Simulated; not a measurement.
Single-point calculation, with input and output: Yb$_{2}$Cr (part 1 of 2)

The run: single-point calculation of Yb$_{2}$Cr (P6₃/mmc, 6 atoms in the cell). Method and program: DFT, r2SCAN, paw_fr, spin-orbit coupling.

The structure is a generated one, with these elements put on the sites of a known structure type; it need not be a known phase.

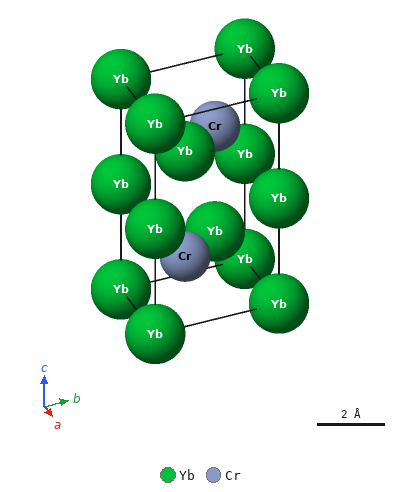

*The structure as given in the input (spheres-only view of the reduced cell, seen slightly off an axis).*

## The input
```yaml
crystal:
  lattice:
    - [2.50729683, 4.34276307, 0.0]
    - [-2.50729683, 4.34276307, 0.0]
    - [0.0, 0.0, 6.59431568]
  atoms:
    - { symbol: Yb, position: [0.0, 0.0, 0.0] }
    - { symbol: Yb, position: [0.0, 0.0, 0.5] }
    - { symbol: Yb, position: [0.3333, 0.3334, 0.75] }
    - { symbol: Yb, position: [0.6666, 0.6667, 0.25] }
    - { symbol: Cr, position: [0.3333, 0.3334, 0.25] }
    - { symbol: Cr, position: [0.6666, 0.6667, 0.75] }
  symmetry: { tolerance: 0.0003 }
kpoints:
  mp_grid: { grid: [4, 4, 3], shift: [0, 0, 0] }
magnetization:
  noncollinear: true
  spin_orbit: true
scf:
  occupations: { method: cold, width: 0.1232 }
  mixing: { preconditioner: resta }
hamiltonian:
  pseudopotentials: { kind: paw_fr }
  xc: r2scan
basis:
  ecutwfc: 500
output:
  forces: true
  stress: true
  eigenvalues: true
  write_density: true
  write_potential: true
  elf: true
  volumetric_format: npy
```

Launched with:
```bash
dft run input.yaml --threads 1 --pin off --max-ram 2560MiB --backend cpu --events-out ev --progress --plain --runs-dir out
```

## What the program printed
```
Warning: the atoms were moved onto the symmetric positions of the space group found under crystal.symmetry.tolerance 3.0e-4 (fractional; no operation is sought that the atoms, as they stand in a round, miss by more than twice it, and no atom is moved by as much as it), and the run uses the moved positions. Before a round's move an operation carried an atom to 3.34e-4 Å from where it should land, the largest such distance. Atom 2 (counting from 0) moved farthest, by 2.90e-4 Å; the longest move in fractions of the cell, of whichever atom, is 0.24 of the tolerance, in 1 round. To run the atoms as typed, lower crystal.symmetry.tolerance until the operations that they miss are no longer found, or set crystal.symmetry.detect: false (a key that needs symmetry detection or time reversal refuses this as the deck is read). The positions used, in the order of the run's atom list: position: [-3.392197547164022e-17, -2.2619167823478836e-17, 0.0]; position: [-3.392197547164022e-17, -2.2619167823478836e-17, 0.5]; position: [0.3333333333333333, 0.3333333333333333, 0.75]; position: [0.6666666666666666, 0.6666666666666666, 0.25]; position: [0.3333333333333333, 0.3333333333333333, 0.25]; position: [0.6666666666666666, 0.6666666666666666, 0.75]; The lattice was moved too: crystal.lattice misses the space group found at crystal.symmetry.tolerance 3.0e-4 in a digit that the deck types, which is why this is a warning: making the lattice exact moves one of its numbers by a whole unit of that number's last typed decimal, or more. The operation that it misses by the most changes a squared length by the fraction 9.69e-7. The run uses the lattice that is a stretch of the typed one, with no rotation, onto the one that keeps every operation to a double's rounding (on a very oblique basis the stretch itself rounds by more); the deck's lattice vector that moved farthest moved by 1.40e-6 Å. To run the lattice as typed, set crystal.symmetry.tolerance under 9.68e-7, the least fraction by which an operation that the lattice misses changes a squared length (the same key also sets how far an atom may lie from its image, so lowering it can lose operations that the atoms keep only within it), or set crystal.symmetry.detect: false, as for the atoms. crystal.lattice made exact, in Å and degrees: [[2.5072961287457307, 4.342764284608363, 0.0], [-2.5072961287457307, 4.342764284608363, 0.0], [0.0, 0.0, 6.59431568]]. Pasted over the deck's crystal.lattice, beside positions in fractional coordinates, it runs the same cell (given as lengths and angles, that cell in the form's own orientation, a rigid turn of the misfit's size from the one run here, for which a checkpoint.post_process_only pass over this run's state can be refused: where this run relaxes nothing, give such a pass this deck's own crystal.lattice, as typed; behind a relaxation, as crystal.lattice, the state's own cell, identity.cell in its checkpoint.json), and a matrix so pasted ends this notice, except on a very skew basis of the lattice, where the rounding of the pasted numbers themselves can read as a misfit: the cell is then moved again, and that move is told again. The lattice as run is in this notice's lattice.as_run_ang field (Run.prep()["deck_notices"] in Python, the deck_notice line of an events file, deck_notices of dft run --dry-run=json, or deck_notices in record.json in the deck's checkpoint.write directory).
Engine: dft, x86_64-unknown-linux-gnu
Pseudopotentials: kind: paw_fr
Pseudopotential: Yb, paw_fr, valence charge 24, recommended cutoff 500 eV (meta_gga), Yb.paw#standard-fr
Pseudopotential: Cr, paw_fr, valence charge 14, recommended cutoff 500 eV (meta_gga), Cr.paw#standard-fr
Functional definition: r2SCAN
  parameter k0 = 0.174
  parameter k1 = 0.065
  parameter a1 = 4.9479
  exchange = r2scan_x(k0 = k0, k1 = k1, a1 = a1)
  correlation = r2scan_c
non-collinear run that drives no moment, with spin-orbit: no starting moment large enough to seed its density (crystal.atoms[].spin), no starting occupations that ask for one, no magnetisation constraint and no magnetic field, so the semilocal B_xc is pinned to zero
Crystal: 6 atoms, lattice volume = 143.606 Å³
Basis set: ecut = 500 eV, 3571 PW (Γ), exchange–correlation on 160×160×200 points (64 copies of the dense FFT grid, shifted against one another)
Bands: 150, of which v1, the nominal top of the filled ones, is band 124 counted from 1 (123 counted from 0)
Symmetry: 24 space group operations + 24 with time reversal
Magnetic group: BNS 194.264 (UNI 1494), of the structure as read, at distance tolerance 1.6e-3 Å
k-points: 8 of 48
Projection manifold: j_resolved (fully-relativistic pseudo-atomic orbitals)
Non-local potential: Yb, projectors of the file, l = 0: 3, l = 1: 4, l = 2: 4, l = 3: 6
Non-local potential: Cr, projectors of the file, l = 0: 3, l = 1: 4, l = 2: 6, l = 3: 2
PAW form: soft (Blöchl's): semilocal exchange-correlation on the pseudo side does not see the compensation charge
PAW frozen core: Yb, regenerated for the run's functional (the file was generated under x = pbe(κ = 0.804, μ = 0.2195149727645171), c = pbe(β = 0.06672455060314922))
PAW frozen core: Cr, regenerated for the run's functional (the file was generated under x = pbe(κ = 0.804, μ = 0.2195149727645171), c = pbe(β = 0.06672455060314922))
PAW one-centre angular grid: Yb, 2702 points (default); XC on 224 Gauss nodes
PAW one-centre angular grid: Cr, 590 points (default); XC on 224 Gauss nodes
Initial density: superposition of atomic densities (chi_scale 0.1, normalization cell)
Initial wavefunctions: pseudopotential atomic-orbital guess
Functional: x = r2scan, c = r2scan; τ floored in thin density (d = 2e-4 eV/Å³)
SCF iter   1: F=—  HF=-61893.026229 eV  |F-HF|=—  |Δ(HF+E_count)|=         —  Δρ=2.25e-1  dr2=1.05e2  dr2_τ=5.16e-1  dr2_m=0.00e0 (ungated)  ethr=3.10e-3  |M|=0.00e0 ∫|m|=0.00e0 μB  |m|>n=0.0e0 m-floor=0.0e0 τ_xc=0.0e0  β_m=0.30  ⟨swp⟩=6.0  Hψ=3154  notcnv=0
preconditioner: resta → none: no Penn estimate of ε∞ (the spectrum reads as a metal's), so the residual is mixed unfiltered; type scf.mixing.eps_inf to filter at a value of your own  [metal: Δε(μ)=0.077 eV  Ē_g=8.753 eV  σ=0.123 eV  W_gap=0.39  ℏωp=31.0 eV]
SCF iter   2: F=—  HF=-62008.762829 eV  |F-HF|=—  |Δ(HF+E_count)|=    1.16e2  S|Δr|=    0.00e0  Δρ=1.07e0  dr2=1.98e3  dr2_τ=4.08e0  dr2_m=0.00e0 (ungated)  ethr=3.10e-3  |M|=0.00e0 ∫|m|=0.00e0 μB  |m|>n=0.0e0 m-floor=0.0e0 τ_xc=0.0e0  β_m=0.09  ⟨swp⟩=5.6  Hψ=1773  notcnv=0  defer=64  recentre
SCF iter   3: F=—  HF=-61889.953893 eV  |F-HF|=—  |Δ(HF+E_count)|=    1.19e2  S|Δr|=    0.00e0  Δρ=2.61e-1  dr2=1.00e2  dr2_τ=2.02e-1  dr2_m=0.00e0 (ungated)  ethr=3.10e-3  |M|=0.00e0 ∫|m|=0.00e0 μB  |m|>n=0.0e0 m-floor=0.0e0 τ_xc=0.0e0  β_m=0.12  ⟨swp⟩=5.8  Hψ=1877  notcnv=0  defer=88
SCF iter   4: F=—  HF=-61888.593526 eV  |F-HF|=—  |Δ(HF+E_count)|=    1.36e0  S|Δr|=    0.00e0  Δρ=1.17e-1  dr2=2.10e1  dr2_τ=1.13e-1  dr2_m=0.00e0 (ungated)  ethr=3.10e-3  |M|=0.00e0 ∫|m|=0.00e0 μB  |m|>n=0.0e0 m-floor=0.0e0 τ_xc=0.0e0  β_m=0.10  ⟨swp⟩=4.4  Hψ=1392  notcnv=0  defer=82
SCF iter   5: F=—  HF=-61886.687649 eV  |F-HF|=—  |Δ(HF+E_count)|=    1.91e0  S|Δr|=    0.00e0  Δρ=7.38e-2  dr2=6.53e0  dr2_τ=5.85e-3  dr2_m=0.00e0 (ungated)  ethr=3.10e-3  |M|=0.00e0 ∫|m|=0.00e0 μB  |m|>n=0.0e0 m-floor=0.0e0 τ_xc=0.0e0  β_m=0.44  ⟨swp⟩=3.2  Hψ=1134  notcnv=0  defer=118
SCF iter   6: F=—  HF=-61892.706430 eV  |F-HF|=—  |Δ(HF+E_count)|=    6.02e0  S|Δr|=    0.00e0  Δρ=5.94e-1  dr2=5.58e2  dr2_τ=5.15e-1  dr2_m=0.00e0 (ungated)  ethr=3.10e-3  |M|=0.00e0 ∫|m|=0.00e0 μB  |m|>n=0.0e0 m-floor=0.0e0 τ_xc=0.0e0  β_m=0.31  ⟨swp⟩=5.0  Hψ=1311  notcnv=0  defer=94  recentre
SCF iter   7: F=—  HF=-61890.035615 eV  |F-HF|=—  |Δ(HF+E_count)|=    2.67e0  S|Δr|=    0.00e0  Δρ=4.89e-1  dr2=4.02e2  dr2_τ=3.46e-1  dr2_m=0.00e0 (ungated)  ethr=3.10e-3  |M|=0.00e0 ∫|m|=0.00e0 μB  |m|>n=0.0e0 m-floor=0.0e0 τ_xc=0.0e0  β_m=0.09  ⟨swp⟩=4.8  Hψ=803  notcnv=0  defer=56
SCF iter   8: F=—  HF=-61887.826870 eV  |F-HF|=—  |Δ(HF+E_count)|=    2.21e0  S|Δr|=    0.00e0  Δρ=1.34e-1  dr2=3.91e1  dr2_τ=2.13e-1  dr2_m=0.00e0 (ungated)  ethr=3.10e-3  |M|=0.00e0 ∫|m|=0.00e0 μB  |m|>n=0.0e0 m-floor=0.0e0 τ_xc=0.0e0  β_m=0.15  ⟨swp⟩=4.4  Hψ=1234  notcnv=0  defer=60
SCF iter   9: F=—  HF=-61886.241598 eV  |F-HF|=—  |Δ(HF+E_count)|=    1.59e0  S|Δr|=    0.00e0  Δρ=6.64e-2  dr2=7.74e0  dr2_τ=1.08e-2  dr2_m=0.00e0 (ungated)  ethr=3.10e-3  |M|=0.00e0 ∫|m|=0.00e0 μB  |m|>n=0.0e0 m-floor=0.0e0 τ_xc=0.0e0  β_m=0.17  ⟨swp⟩=3.1  Hψ=1065  notcnv=0  defer=114
SCF iter  10: F=—  HF=-61886.134480 eV  |F-HF|=—  |Δ(HF+E_count)|=   1.07e-1  S|Δr|=    0.00e0  Δρ=6.11e-2  dr2=6.57e0  dr2_τ=9.39e-3  dr2_m=0.00e0 (ungated)  ethr=3.10e-3  |M|=0.00e0 ∫|m|=0.00e0 μB  |m|>n=0.0e0 m-floor=0.0e0 τ_xc=0.0e0  β_m=0.26  ⟨swp⟩=2.0  Hψ=714  notcnv=0  defer=100
SCF iter  11: F=—  HF=-61885.949185 eV  |F-HF|=—  |Δ(HF+E_count)|=   1.85e-1  S|Δr|=    0.00e0  Δρ=4.59e-2  dr2=3.72e0  dr2_τ=7.06e-3  dr2_m=0.00e0 (ungated)  ethr=3.10e-3  |M|=0.00e0 ∫|m|=0.00e0 μB  |m|>n=0.0e0 m-floor=0.0e0 τ_xc=0.0e0  β_m=0.20  ⟨swp⟩=2.2  Hψ=585  notcnv=0  defer=100
SCF iter  12: F=—  HF=-61885.964212 eV  |F-HF|=—  |Δ(HF+E_count)|=   1.50e-2  S|Δr|=    0.00e0  Δρ=4.58e-2  dr2=3.55e0  dr2_τ=6.39e-3  dr2_m=0.00e0 (ungated)  ethr=3.00e-3  |M|=0.00e0 ∫|m|=0.00e0 μB  |m|>n=0.0e0 m-floor=0.0e0 τ_xc=0.0e0  β_m=0.60  ⟨swp⟩=1.4  Hψ=702  notcnv=0  defer=100
SCF iter  13: F=—  HF=-61885.846746 eV  |F-HF|=—  |Δ(HF+E_count)|=   1.17e-1  S|Δr|=    0.00e0  Δρ=2.95e-2  dr2=1.47e0  dr2_τ=2.53e-3  dr2_m=0.00e0 (ungated)  ethr=2.86e-3  |M|=0.00e0 ∫|m|=0.00e0 μB  |m|>n=0.0e0 m-floor=0.0e0 τ_xc=0.0e0  β_m=0.53  ⟨swp⟩=1.1  Hψ=548  notcnv=0  defer=100
SCF iter  14: F=—  HF=-61885.807137 eV  |F-HF|=—  |Δ(HF+E_count)|=   3.96e-2  S|Δr|=    0.00e0  Δρ=2.64e-2  dr2=1.08e0  dr2_τ=7.78e-4  dr2_m=0.00e0 (ungated)  ethr=1.18e-3  |M|=0.00e0 ∫|m|=0.00e0 μB  |m|>n=0.0e0 m-floor=0.0e0 τ_xc=0.0e0  β_m=0.47  ⟨swp⟩=2.0  Hψ=561  notcnv=0  defer=102
SCF iter  15: F=—  HF=-61885.818107 eV  |F-HF|=—  |Δ(HF+E_count)|=   1.10e-2  S|Δr|=    0.00e0  Δρ=3.02e-2  dr2=1.44e0  dr2_τ=8.07e-4  dr2_m=0.00e0 (ungated)  ethr=8.71e-4  |M|=0.00e0 ∫|m|=0.00e0 μB  |m|>n=0.0e0 m-floor=0.0e0 τ_xc=0.0e0  β_m=0.32  ⟨swp⟩=1.1  Hψ=697  notcnv=0  defer=102
SCF iter  16: F=—  HF=-61885.828089 eV  |F-HF|=—  |Δ(HF+E_count)|=   9.98e-3  S|Δr|=    0.00e0  Δρ=2.93e-2  dr2=1.37e0  dr2_τ=1.98e-4  dr2_m=0.00e0 (ungated)  ethr=8.71e-4  |M|=0.00e0 ∫|m|=0.00e0 μB  |m|>n=0.0e0 m-floor=0.0e0 τ_xc=0.0e0  β_m=0.20  ⟨swp⟩=1.6  Hψ=618  notcnv=0  defer=102
SCF iter  17: F=—  HF=-61885.805880 eV  |F-HF|=—  |Δ(HF+E_count)|=   2.22e-2  S|Δr|=    0.00e0  Δρ=1.80e-2  dr2=5.63e-1  dr2_τ=1.11e-3  dr2_m=0.00e0 (ungated)  ethr=8.71e-4  |M|=0.00e0 ∫|m|=0.00e0 μB  |m|>n=0.0e0 m-floor=0.0e0 τ_xc=0.0e0  β_m=0.20  ⟨swp⟩=1.0  Hψ=583  notcnv=0  defer=102
SCF iter  18: F=—  HF=-61885.795876 eV  |F-HF|=—  |Δ(HF+E_count)|=   1.00e-2  S|Δr|=    0.00e0  Δρ=1.02e-2  dr2=1.63e-1  dr2_τ=6.77e-5  dr2_m=0.00e0 (ungated)  ethr=4.54e-4  |M|=0.00e0 ∫|m|=0.00e0 μB  |m|>n=0.0e0 m-floor=0.0e0 τ_xc=0.0e0  β_m=0.15  ⟨swp⟩=1.5  Hψ=632  notcnv=0  defer=102
SCF iter  19: F=—  HF=-61885.795764 eV  |F-HF|=—  |Δ(HF+E_count)|=   1.12e-4  S|Δr|=    0.00e0  Δρ=1.01e-2  dr2=1.71e-1  dr2_τ=1.17e-4  dr2_m=0.00e0 (ungated)  ethr=1.31e-4  |M|=0.00e0 ∫|m|=0.00e0 μB  |m|>n=0.0e0 m-floor=0.0e0 τ_xc=0.0e0  β_m=0.12  ⟨swp⟩=1.2  Hψ=566  notcnv=0  defer=102
SCF iter  20: F=—  HF=-61885.793841 eV  |F-HF|=—  |Δ(HF+E_count)|=   1.92e-3  S|Δr|=    0.00e0  Δρ=1.63e-3  dr2=4.01e-3  dr2_τ=5.37e-5  dr2_m=0.00e0 (ungated)  ethr=1.31e-4  |M|=0.00e0 ∫|m|=0.00e0 μB  |m|>n=0.0e0 m-floor=0.0e0 τ_xc=0.0e0  β_m=0.15  ⟨swp⟩=1.0  Hψ=566  notcnv=0  defer=102
SCF iter  21: F=—  HF=-61885.793884 eV  |F-HF|=—  |Δ(HF+E_count)|=   4.30e-5  S|Δr|=    0.00e0  Δρ=4.95e-4  dr2=2.98e-4  dr2_τ=3.31e-6  dr2_m=0.00e0 (ungated)  ethr=3.23e-6  |M|=0.00e0 ∫|m|=0.00e0 μB  |m|>n=0.0e0 m-floor=0.0e0 τ_xc=0.0e0  β_m=0.11  ⟨swp⟩=1.8  Hψ=606  notcnv=0  defer=102
SCF iter  22: F=—  HF=-61885.794044 eV  |F-HF|=—  |Δ(HF+E_count)|=   1.59e-4  S|Δr|=    0.00e0  Δρ=2.26e-3  dr2=9.12e-3  dr2_τ=1.54e-5  dr2_m=0.00e0 (ungated)  ethr=2.40e-7  |M|=0.00e0 ∫|m|=0.00e0 μB  |m|>n=0.0e0 m-floor=0.0e0 τ_xc=0.0e0  β_m=0.11  ⟨swp⟩=2.0  Hψ=966  notcnv=0  defer=102
SCF iter  23: F=—  HF=-61885.793930 eV  |F-HF|=—  |Δ(HF+E_count)|=   1.14e-4  S|Δr|=    0.00e0  Δρ=4.20e-4  dr2=2.89e-4  dr2_τ=1.31e-6  dr2_m=0.00e0 (ungated)  ethr=2.40e-7  |M|=0.00e0 ∫|m|=0.00e0 μB  |m|>n=0.0e0 m-floor=0.0e0 τ_xc=0.0e0  β_m=0.15  ⟨swp⟩=2.0  Hψ=817  notcnv=0  defer=102
SCF iter  24: F=—  HF=-61885.793926 eV  |F-HF|=—  |Δ(HF+E_count)|=   4.04e-6  S|Δr|=    0.00e0  Δρ=4.12e-4  dr2=2.61e-4  dr2_τ=3.29e-7  dr2_m=0.00e0 (ungated)  ethr=2.33e-7  |M|=0.00e0 ∫|m|=0.00e0 μB  |m|>n=0.0e0 m-floor=0.0e0 τ_xc=0.0e0  β_m=0.17  ⟨swp⟩=1.4  Hψ=550  notcnv=0  defer=102
SCF iter  25: F=—  HF=-61885.793924 eV  |F-HF|=—  |Δ(HF+E_count)|=   1.67e-6  S|Δr|=    0.00e0  Δρ=2.44e-4  dr2=1.08e-4  dr2_τ=3.14e-7  dr2_m=0.00e0 (ungated)  ethr=2.10e-7  |M|=0.00e0 ∫|m|=0.00e0 μB  |m|>n=0.0e0 m-floor=0.0e0 τ_xc=0.0e0  β_m=0.14  ⟨swp⟩=1.1  Hψ=549  notcnv=0  defer=102
SCF iter  26: F=—  HF=-61885.793935 eV  |F-HF|=—  |Δ(HF+E_count)|=   1.10e-5  S|Δr|=    0.00e0  Δρ=9.68e-5  dr2=1.74e-5  dr2_τ=6.37e-8  dr2_m=0.00e0 (ungated)  ethr=8.73e-8  |M|=0.00e0 ∫|m|=0.00e0 μB  |m|>n=0.0e0 m-floor=0.0e0 τ_xc=0.0e0  β_m=0.14  ⟨swp⟩=1.4  Hψ=553  notcnv=0  defer=102
SCF iter  27: F=—  HF=-61885.793938 eV  |F-HF|=—  |Δ(HF+E_count)|=   2.38e-6  S|Δr|=    0.00e0  Δρ=8.14e-5  dr2=9.55e-6  dr2_τ=6.88e-9  dr2_m=0.00e0 (ungated)  ethr=1.40e-8  |M|=0.00e0 ∫|m|=0.00e0 μB  |m|>n=0.0e0 m-floor=0.0e0 τ_xc=0.0e0  β_m=0.14  ⟨swp⟩=2.1  Hψ=983  notcnv=0  defer=102
SCF iter  28: F=—  HF=-61885.793938 eV  |F-HF|=—  |Δ(HF+E_count)|=   1.69e-7  S|Δr|=    0.00e0  Δρ=6.29e-5  dr2=6.74e-6  dr2_τ=3.91e-9  dr2_m=0.00e0 (ungated)  ethr=7.70e-9  |M|=0.00e0 ∫|m|=0.00e0 μB  |m|>n=0.0e0 m-floor=0.0e0 τ_xc=0.0e0  β_m=0.10  ⟨swp⟩=1.0  Hψ=547  notcnv=0  defer=102
SCF iter  29: F=—  HF=-61885.793938 eV  |F-HF|=—  |Δ(HF+E_count)|=   1.75e-8  S|Δr|=    0.00e0  Δρ=3.58e-5  dr2=2.16e-6  dr2_τ=2.98e-9  dr2_m=0.00e0 (ungated)  ethr=5.44e-9  |M|=0.00e0 ∫|m|=0.00e0 μB  |m|>n=0.0e0 m-floor=0.0e0 τ_xc=0.0e0  β_m=0.14  ⟨swp⟩=1.0  Hψ=547  notcnv=0  defer=102
SCF iter  30: F=—  HF=-61885.793938 eV  |F-HF|=—  |Δ(HF+E_count)|=   3.67e-8  S|Δr|=    0.00e0  Δρ=1.60e-5  dr2=3.96e-7  dr2_τ=3.00e-10  dr2_m=0.00e0 (ungated)  ethr=1.74e-9  |M|=0.00e0 ∫|m|=0.00e0 μB  |m|>n=0.0e0 m-floor=0.0e0 τ_xc=0.0e0  β_m=0.17  ⟨swp⟩=1.0  Hψ=547  notcnv=0  defer=102
SCF iter  31: F=-61885.793938 eV  HF=-61885.793938 eV  |F-HF|=2.23e-8  |Δ(HF+E_count)|=   1.21e-8  S|Δr|=    0.00e0  Δρ=3.87e-6  dr2=2.60e-8  dr2_τ=8.03e-11  dr2_m=0.00e0 (ungated)  ethr=8.06e-11  |M|=0.00e0 ∫|m|=0.00e0 μB  |m|>n=0.0e0 m-floor=0.0e0 τ_xc=0.0e0  ⟨swp⟩=17.9  Hψ=5983  notcnv=0
SCF 1 converged in 31 iterations: F = -61885.793938 eV  dr2 = 2.60e-8
  greatest PAW one-centre occupation: 1.000 electrons in one spin orbital (limit 2), on the Cr atom at site 5 (counted from 0), in its partial waves of l = 0
```

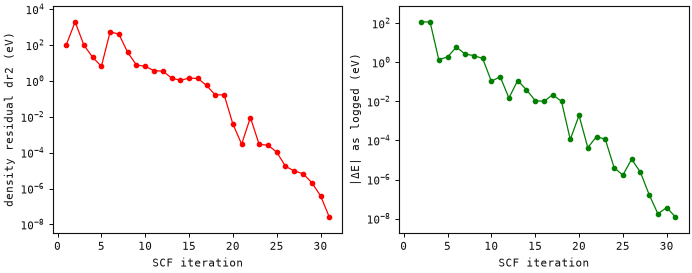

*Convergence of the self-consistent field: density residual dr2 and size of the energy change against the SCF iteration.*

The residual falls unevenly and jumps up by a factor of two or more 3 times on the way down.

```
SCF converged after 31 iterations
Stability not checked: this state was not tested for a lower state beside it, because cold or Methfessel-Paxton smearing, or corrected tetrahedra, fill the levels in a way that the test cannot read (fill_not_monotonic; see scf.lower_state_search)
Magnetization: |M| = 0.0000 μB,  M = (+0.0000, +0.0000, +0.0000) μB
Absolute magnetization: 0.0000 μB (∫|m|)
  site 0: m = (+0.0000, +0.0000, +0.0000) μB, |m| = 0.0000 μB  (R = 1.36 Å)
  site 1: m = (+0.0000, +0.0000, +0.0000) μB, |m| = 0.0000 μB  (R = 1.36 Å)
  site 2: m = (+0.0000, +0.0000, +0.0000) μB, |m| = 0.0000 μB  (R = 1.19 Å)
  site 3: m = (+0.0000, +0.0000, +0.0000) μB, |m| = 0.0000 μB  (R = 1.19 Å)
  site 4: m = (+0.0000, +0.0000, +0.0000) μB, |m| = 0.0000 μB  (R = 1.19 Å)
  site 5: m = (+0.0000, +0.0000, +0.0000) μB, |m| = 0.0000 μB  (R = 1.19 Å)
Free energy (F): -61885.793938 eV
Harris-Foulkes:  -61885.793938 eV  (|F-HF|=2.23e-8)
Internal energy: -61886.012009 eV  (E = F + TS)
E sigma→0 (E₀):  -61885.866628 eV
Entropy (-TS):   0.218072 eV (36.345 meV/atom)
Fermi energy:    13.496533 eV
--- Per-component energies (eV) ---
  E_band       = -255.588463
  E_kinetic    = 2136.638230
  E_local      = -25860.314602  (includes V_loc(G=0)·N_el)
  E_nonlocal   = 2265.099174
  E_hartree    = 11201.232572
  E_xc         = -925.667621
  E_vxc        = -1327.885518  (∫ρ·V_xc dr)
  E_paw        = -31721.536763  (= ΣΔE_a)
  E_vpaw       = 45.626212  (= ΣTr[D̂ρ^β])
  E_aug_tail   = 0.000456  (compensation charges beyond the density's cutoff)
  E_vtau       = 82.787090  (kinetic-family band-sum trace: ∫τ·v_τ [+ j·A + Jᵃ·Aᵃ] dr)
  E_ewald      = -18984.298683
  E_core_change = 2.835228  (= ΣΔE_core)
  E_smearing   = 0.218072  (= −TS)
  E_closure    = -0.000000  (closes the sum)
  Σ components = -61885.793938   (vs F -61885.793938, Δ=0.00e0)
--- Forces (eV/Å), atoms counted from 1 ---
  atom   1  Yb     0.00000000     0.00000000     0.00000000
  atom   2  Yb     0.00000000    -0.00000000    -0.00000000
  atom   3  Yb     0.00000000    -0.00000000    -0.00000000
  atom   4  Yb     0.00000000     0.00000000     0.00000000
  atom   5  Cr    -0.00000000    -0.00000000    -0.00000000
  atom   6  Cr     0.00000000     0.00000000     0.00000000
  max |Σ_I F_I| component: 1.04e-17 eV/Å
```

Time and hardware: the run behind this (6 atoms in its input) needed 1.9 min on one thread of Intel Xeon 6975P-C (Granite Rapids), with a peak memory of 1.4 GiB. The host was shared, and the program was a development build.
